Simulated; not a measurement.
## Single-point calculation, with input and output: Y$_{2}$Ge$_{3}$

- system: Y$_{2}$Ge$_{3}$ (Pmma, 10 atoms in the cell)
- method: DFT, PBE, plane waves, PAW, no spin polarisation

The structure was made by a generator, so it may or may not be a known phase. Figures and captions count atoms from 1; the log counts them from 0 in places.

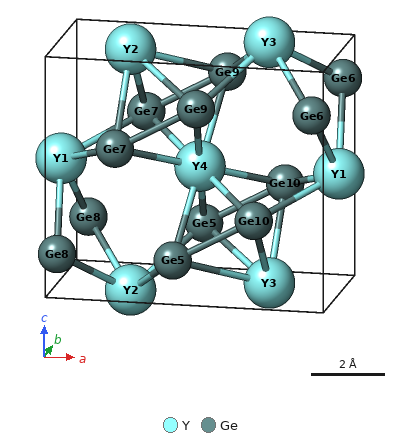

Figure 1. The input geometry (ball-and-stick view of the cell of the calculation, seen slightly off an axis; atoms are numbered from 1 in the order of the input). An atom can appear more than once, as a periodic image.

Input file
```yaml
crystal:
  lattice:
    - [7.8730919163, 0.0, 0.0]
    - [0.0, 4.1228171207, 0.0]
    - [0.0, 0.0, 6.9011625064]
  atoms:
    - { symbol: "Y", position: [0.0, 0.5, 0.5] }
    - { symbol: "Y", position: [0.25, 0.5, 0.9695956579] }
    - { symbol: "Y", position: [0.75, 0.5, 0.0304043421] }
    - { symbol: "Y", position: [0.5, 0.5, 0.5] }
    - { symbol: Ge, position: [0.4582295082, 0.0, 0.1828832074] }
    - { symbol: Ge, position: [0.9582295082, 0.0, 0.8171167926] }
    - { symbol: Ge, position: [0.25, 0.0, 0.6341074418] }
    - { symbol: Ge, position: [0.0417704918, 0.0, 0.1828832074] }
    - { symbol: Ge, position: [0.5417704918, 0.0, 0.8171167926] }
    - { symbol: Ge, position: [0.75, 0.0, 0.3658925582] }
basis:
  ecutwfc: "200 eV"
kpoints:
  mp_grid: { grid: [6, 10, 6] }
hamiltonian:
  xc: pbe
scf:
  occupations: { method: gaussian, width: 0.1 }
  initial_density: { chi_scale: 0.0 }
output:
  forces: true
  eigenvalues: true
  stress: true
```

Run on 1 thread of Intel Xeon (Granite Rapids), 16 GiB of memory available, shared host.

Run as:
```bash
dft run input.yaml --threads 1 --pin off --max-ram 2560MiB --backend cpu --events-out ev --progress --plain --runs-dir out
```

The program's output
```
Warning: basis.ecutwfc = 200 eV is below the records' recommended 420 eV, and the density's cutoff is lower with it unless basis.ecutrho_ratio is high enough to keep the records' density cutoff: compare with a run at a higher cutoff
Engine: dft, x86_64-unknown-linux-gnu
Pseudopotentials: kind: paw
Pseudopotential: Y, paw, valence charge 11, recommended cutoff 420 eV (normal), Y.paw
Pseudopotential: Ge, paw, valence charge 14, recommended cutoff 420 eV (normal), Ge.paw
Functional definition: PBE
  parameter kappa = 0.804
  parameter beta = 0.06672455060314922
  exchange = pbe_x(kappa = kappa, mu = beta*pi^2/3)
  correlation = pbe_c(beta = beta)
Crystal: 10 atoms, lattice volume = 224.007 Å³
Basis set: ecut = 200 eV, 1429 PW (Γ), exchange–correlation on 80×40×64 points (8 copies of the dense FFT grid, shifted against one another)
Bands: 77, of which v1, the nominal top of the filled ones, is band 64 counted from 1 (63 counted from 0)
Symmetry: 8 space group operations
Space group: Pmma (ITA 51), of the structure as read, at distance tolerance 6.1e-5 Å
k-points: 96 of 360
Non-local potential: Y, projectors of the file, l = 0: 3, l = 1: 2, l = 2: 2, l = 3: 1
Non-local potential: Ge, projectors of the file, l = 0: 2, l = 1: 2, l = 2: 3, l = 3: 1
PAW form: soft (Blöchl's): semilocal exchange-correlation on the pseudo side does not see the compensation charge
PAW one-centre angular grid: Y, 590 points (default); XC on 64 Gauss nodes
PAW one-centre angular grid: Ge, 590 points (default); XC on 64 Gauss nodes
Initial density: superposition of atomic densities (chi_scale 0, normalization cell)
Initial wavefunctions: pseudopotential atomic-orbital guess
Functional: x = pbe(κ = 0.804, μ = 0.2195149727645171), c = pbe(β = 0.06672455060314922)
SCF iter   1: F=—  HF=-41130.181736 eV  |F-HF|=—  |Δ(HF+E_count)|=         —  Δρ=4.75e-2  dr2=3.91e0  ethr=3.10e-3  ⟨swp⟩=5.6  Hψ=28751  notcnv=0  defer=3
preconditioner: auto → Kerker (q_TF=auto, 2.485 Å⁻¹)  [metal: Δε(μ)=0.017 eV  Ē_g=19.782 eV  σ=0.100 eV  W_gap=0.09  n_scr=60 (ndim 8)  ℏωp=27.2 eV  f_vac=0.002  D(μ)=2.83/eV (n_scr^D=8)]
SCF iter   2: F=—  HF=-41119.603615 eV  |F-HF|=—  |Δ(HF+E_count)|=    1.06e1  Δρ=2.05e-2  dr2=1.75e0  ethr=3.06e-3  ⟨swp⟩=2.0  Hψ=14925  notcnv=0  defer=627
SCF iter   3: F=—  HF=-41118.991826 eV  |F-HF|=—  |Δ(HF+E_count)|=   6.12e-1  Δρ=1.18e-2  dr2=5.55e-1  ethr=1.37e-3  ⟨swp⟩=2.0  Hψ=13147  notcnv=0  defer=627
SCF iter   4: F=—  HF=-41118.847327 eV  |F-HF|=—  |Δ(HF+E_count)|=   1.44e-1  Δρ=2.68e-3  dr2=2.80e-2  ethr=4.34e-4  ⟨swp⟩=2.0  Hψ=9115  notcnv=0  defer=627
SCF iter   5: F=—  HF=-41118.843340 eV  |F-HF|=—  |Δ(HF+E_count)|=   3.99e-3  Δρ=7.18e-4  dr2=2.49e-3  ethr=2.19e-5  ⟨swp⟩=2.9  Hψ=14424  notcnv=0  defer=585
SCF iter   6: F=—  HF=-41118.843028 eV  |F-HF|=—  |Δ(HF+E_count)|=   3.13e-4  Δρ=2.50e-4  dr2=2.86e-4  ethr=1.94e-6  ⟨swp⟩=2.4  Hψ=12452  notcnv=0  defer=585
SCF iter   7: F=—  HF=-41118.842984 eV  |F-HF|=—  |Δ(HF+E_count)|=   4.39e-5  Δρ=7.93e-5  dr2=1.83e-5  ethr=2.23e-7  ⟨swp⟩=2.0  Hψ=12529  notcnv=0  defer=585
SCF iter   8: F=—  HF=-41118.844478 eV  |F-HF|=—  |Δ(HF+E_count)|=   1.49e-3  Δρ=2.82e-5  dr2=1.83e-6  ethr=1.43e-8  ⟨swp⟩=2.0  Hψ=12651  notcnv=0  defer=585
SCF iter   9: F=-41118.844478 eV  HF=-41118.844478 eV  |F-HF|=9.90e-10  |Δ(HF+E_count)|=   5.77e-7  Δρ=5.89e-6  dr2=9.95e-8  ethr=7.81e-11  ⟨swp⟩=8.2  Hψ=30002  notcnv=0
SCF 1 converged in 9 iterations: F = -41118.844478 eV  dr2 = 9.95e-8
  greatest PAW one-centre occupation: 0.997 electrons in one spin orbital (limit 2), on the Ge atom at site 8 (counted from 0), in its partial waves of l = 2
SCF converged after 9 iterations
Free energy (F): -41118.844478 eV
Harris-Foulkes:  -41118.844478 eV  (|F-HF|=9.90e-10)
Internal energy: -41118.829488 eV  (E = F + TS)
E sigma→0 (E₀):  -41118.836983 eV
Entropy (-TS):   -0.014991 eV (-1.499 meV/atom)
Fermi energy:    11.043784 eV
--- Per-component energies (eV) ---
  E_band       = -1313.003414
  E_kinetic    = 1944.866072
  E_local      = -16298.295119  (includes V_loc(G=0)·N_el)
  E_nonlocal   = 2947.152252
  E_hartree    = 6959.481849
  E_xc         = -1155.688264
  E_vxc        = -1195.657627  (∫ρ·V_xc dr)
  E_paw        = -23650.084486  (= ΣΔE_a)
  E_vpaw       = -2629.971386  (= ΣTr[D̂ρ^β])
  E_aug_tail   = -0.038460  (compensation charges beyond the density's cutoff)
  E_ewald      = -11866.223332
  E_smearing   = -0.014991  (= −TS)
  E_closure    = 0.000000  (closes the sum)
  Σ components = -41118.844478   (vs F -41118.844478, Δ=0.00e0)
--- Forces (eV/Å), atoms counted from 1 ---
  atom   1  Y     -0.00000000     0.00000000     0.00000000
  atom   2  Y      0.00000000     0.00000000    -0.00865688
  atom   3  Y      0.00000000     0.00000000     0.00865688
  atom   4  Y      0.00000000     0.00000000     0.00000000
  atom   5  Ge    -0.23142945     0.00000000    -0.04438753
  atom   6  Ge    -0.23142945     0.00000000     0.04438753
  atom   7  Ge     0.00000000     0.00000000     0.01156424
  atom   8  Ge     0.23142945     0.00000000    -0.04438753
  atom   9  Ge     0.23142945     0.00000000     0.04438753
  atom  10  Ge     0.00000000     0.00000000    -0.01156424
  max |Σ_I F_I| component: 5.55e-17 eV/Å
--- Stress (GPa, compression-positive) ---
        1.338026       0.000000       0.000000
        0.000000       0.347822       0.000000
        0.000000       0.000000       1.347831
  P = ⅓ Tr σ = 1.0112 GPa (10.112 kbar)
--- Band table (eV; the first three rows and the last of 96) ---
  k-point 0: bands = ["-31.9571", "-31.9434", "-31.9424", "-31.9419", "-17.2093", "-17.1760", "-17.1637", "-17.1070", "-17.0906", "-17.0698", "-17.0619", "-17.0390", "-17.0385", "-17.0369", "-17.0240", "-17.0232", "-17.0222", "-17.0167", "-16.9791", "-16.9769", "-16.9649", "-16.9544", "-16.8905", "-16.8570", "-16.8520", "-16.8502", "-16.8427", "-16.8365", "-16.8024", "-16.7879", "-16.7420", "-16.6945", "-16.6777", "-16.5941", "-11.9275", "-11.8996", "-11.8751", "-11.8373", "-11.8299", "-11.8149", "-11.7991", "-11.7665", "-11.7608", "-11.7573", "-11.7324", "-11.7203", "-0.1271", "1.5881", "1.8820", "3.1299", "3.7498", "3.8079", "6.8553", "6.9698", "7.8595", "9.1124", "9.5248", "9.6603", "9.7972", "10.0465", "10.2302", "10.6082", "10.6194", "10.8372", "11.1499", "11.4869", "11.9943", "12.4567", "12.8049", "12.9963", "13.2453", "13.5407", "14.0500", "14.1100", "14.1934", "14.2984", "14.7013"]
  k-point 1: bands = ["-31.9563", "-31.9453", "-31.9419", "-31.9414", "-17.1828", "-17.1559", "-17.1221", "-17.1181", "-17.1085", "-17.1045", "-17.0822", "-17.0701", "-17.0588", "-17.0480", "-17.0388", "-17.0294", "-16.9967", "-16.9671", "-16.9525", "-16.9298", "-16.9154", "-16.8893", "-16.8855", "-16.8778", "-16.8661", "-16.8517", "-16.8459", "-16.8458", "-16.8440", "-16.7989", "-16.7534", "-16.6924", "-16.6762", "-16.6227", "-11.9219", "-11.8996", "-11.8911", "-11.8264", "-11.8163", "-11.8100", "-11.8005", "-11.7798", "-11.7613", "-11.7517", "-11.7363", "-11.7260", "-0.0446", "1.6472", "1.6489", "3.1194", "3.6021", "3.9563", "6.8211", "7.1973", "8.2323", "9.1371", "9.5285", "9.5416", "9.7453", "9.9986", "10.2297", "10.3167", "10.5843", "10.6265", "11.4706", "11.6596", "11.8763", "12.1282", "13.0253", "13.3566", "13.5779", "13.5808", "13.7964", "13.9053", "14.1376", "14.2473", "14.4645"]
  k-point 2: bands = ["-31.9541", "-31.9479", "-31.9422", "-31.9420", "-17.2371", "-17.2140", "-17.1764", "-17.1671", "-17.1442", "-17.1132", "-17.0943", "-17.0772", "-17.0750", "-17.0659", "-17.0599", "-17.0515", "-17.0475", "-17.0223", "-17.0198", "-16.9876", "-16.9761", "-16.9651", "-16.9563", "-16.9279", "-16.9246", "-16.9168", "-16.8905", "-16.8902", "-16.8583", "-16.8317", "-16.8128", "-16.8057", "-16.7977", "-16.6448", "-11.9351", "-11.9203", "-11.8874", "-11.8241", "-11.8110", "-11.8093", "-11.7929", "-11.7805", "-11.7679", "-11.7602", "-11.7547", "-11.7471", "0.1857", "1.1729", "1.7986", "3.1615", "3.2062", "4.1861", "6.8956", "7.9854", "8.4838", "9.1904", "9.3620", "9.4781", "9.5004", "9.8970", "10.1638", "10.3301", "10.4086", "10.6822", "11.1235", "11.4318", "12.1734", "12.5953", "12.6284", "12.9929", "13.6658", "13.7905", "14.0110", "14.0472", "14.1156", "14.1687", "14.3430"]
  k-point 95: bands = ["-31.9450", "-31.9450", "-31.9398", "-31.9398", "-17.2607", "-17.2607", "-17.1764", "-17.1764", "-17.1517", "-17.1517", "-17.1498", "-17.1498", "-17.1363", "-17.1363", "-17.0932", "-17.0932", "-17.0727", "-17.0727", "-17.0153", "-17.0153", "-16.9539", "-16.9539", "-16.9029", "-16.9029", "-16.9013", "-16.9013", "-16.8012", "-16.8012", "-16.7736", "-16.7736", "-16.7311", "-16.7311", "-16.7143", "-16.7143", "-11.8900", "-11.8900", "-11.8758", "-11.8758", "-11.8732", "-11.8732", "-11.8608", "-11.8608", "-11.7991", "-11.7991", "-11.7230", "-11.7230", "1.2056", "1.2056", "2.1461", "2.1461", "5.1976", "5.1976", "7.3450", "7.3450", "7.7827", "7.7827", "7.9348", "7.9348", "8.3252", "8.3252", "9.4076", "9.4076", "9.7534", "9.7534", "11.6527", "11.6527", "12.3288", "12.3288", "13.6021", "13.6021", "13.8910", "13.8910", "14.2662", "14.2662", "14.5964", "14.5964", "14.8020"]
```

Key numbers

- outcome: converged
- space group (tolerance 0.01 Å): Pmma (51)
- electrons treated: 128
- free energy: −41118.8445 eV
- Fermi energy: 11.044 eV
- gap on the k-point mesh: none (metallic)
- pressure: 1.01 GPa
- largest force (length of the vector): 0.236 eV/Å
- wall time: 19 s
- peak memory: 0.69 GiB

Notes

Settings chosen away from the usual ones: basis.ecutwfc set to 200 eV (from 420); scf.initial_density.chi_scale set to 0.0. These settings are looser than, or depart from, a standard set-up, so the numbers are not reference values for this system. Warnings of the run: the cutoff is below the recommended one.
